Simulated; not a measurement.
# SiGe2 (model cell, started as antifluorite), mode at q = (0, 0.25, -0.25) of 46.4i cm⁻¹, pattern of space group no. 62: energy from the parent against largest atomic shift, fitted and tested on a withheld row

System: SiGe2 (model cell, started as antifluorite), mode at q = (0, 0.25, -0.25) of 46.4i cm⁻¹, pattern of space group no. 62, 4 Si and 8 Ge in the cell. Cell as run: a = 4.327, b = 6.119, c = 8.654 Å, angles 90.0, 90.0, 90.0°, 12 atoms. From the study “SiGe2 (model cell, started as antifluorite): following an unstable mode”.

Method: DFT PBEsol, scalar-relativistic, plane waves, PAW. Settings shared by all rows: cutoff 420 eV, Methfessel-Paxton occupations, smearing width 0.15 eV. Each path keeps the symmetry of its pattern, so a lower phase may lie along a pattern not tried. The starting cell was built on a prototype and not taken from a measurement, so the phase need not exist.

Computed values, one withheld:

```tsv
largest atomic shift (Å)	energy from the parent (meV/atom)
0	0.00
0.04	-0.34
0.08	-1.28
0.14	-3.61
0.22	-7.62
0.32	-10.98
0.45	?
0.6	11.24
```

What energy from the parent should the row at largest atomic shift = 0.45 Å hold? Fit a suitable law to the other rows.

**Law.** Measured from the parent, where it is zero, the energy is expanded in even powers of the amplitude, as for a mode whose two signs are alike. In symbols, E = c2 u² + c4 u⁴ + c6 u⁶, with energy from the parent in meV/atom.

**Fit.** Least squares on 6 rows gives c2 = -207.385, c4 = 1102.74 and c6 = -1222.05.

```tsv
largest atomic shift (Å)	computed	fit	computed − fit
0.04	-0.34	-0.329	-0.011
0.08	-1.28	-1.282	0.002
0.14	-3.61	-3.650	0.040
0.22	-7.62	-7.593	-0.027
0.32	-10.98	-10.985	0.005
0.6	11.24	11.241	-0.001
```

The quadratic term is negative, so the parent is unstable along this mode; the fit's minimum lies at u = 0.342 Å, 11.1 meV/atom down.

**Prediction.** At largest atomic shift = 0.45 Å the law predicts -6.924 meV/atom. The computed value is -7.25 meV/atom, 0.326 below the prediction (4.7 % of it). The row lies between fitted rows, so this is an interpolation. The miss is 16 times the rms residual of the fit, 0.021.

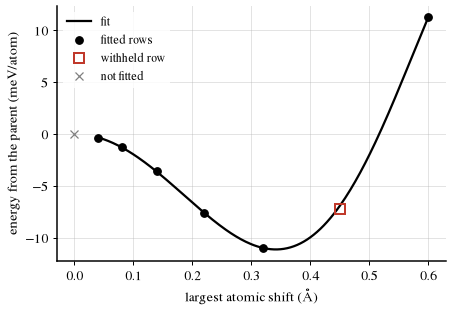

The rows, the fitted law and the withheld row.

Measured cost of this study's runs, whether or not they are used above (PBEsol, SiGe2, cutoff 420 eV), all on 4 threads of Arm Neoverse V2, shared host:

| run | atoms | k-mesh | q-mesh | runs | wall time |
| --- | --- | --- | --- | --- | --- |
| SCF | 3 | 6×6×6 | – | 1 | 0.88 s |
| cell relaxation | 3 | 10×10×10 | – | 2 | 1.5 to 3.9 s each |
| cell relaxation | 3 | 12×12×12 | – | 1 | 2.8 s |
| SCF | 3 | 12×12×12 | – | 1 | 1.4 s |
| DFPT phonons | 3 | 12×12×12 | – | 1 | 11 s |
| DFPT phonons | 3 | 12×12×12 | 4×4×4 | 1 | 6.1 min |
| SCF | 12 | 8×6×4 | – | 9 | 5.2 to 13 s each |

[Logs are printed without paths, hosts, clocks, repeated set-up lines and the standing remarks that a program may print on its own settings, such as how far it seeks lower states.]

[Hosts, paths, dates, database ids (printed as entryN), source tags and the programs' standing remarks are cut or masked in the printed files.]
